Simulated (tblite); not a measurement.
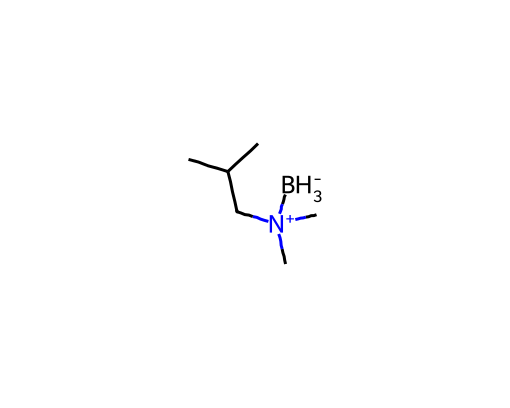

Simulated data, not a measurement (program: tblite).

Skeletal drawing of a molecule.

**Transcribe the drawing into SMILES.**

[BH3-][N+](C)(C)CC(C)C

**What is the molecular formula?**

C6H18BN.

**An optimisation with GFN2-xTB gave a structure of which point group?**

C1. Other conformers may differ.

Timing: the GFN2-xTB harmonic vibrations run behind this (26 atoms in its input) needed 0.87 s of wall time on one thread of Arm Neoverse V2, with a peak memory of 0.18 GiB. The host was shared, so the time is rough.
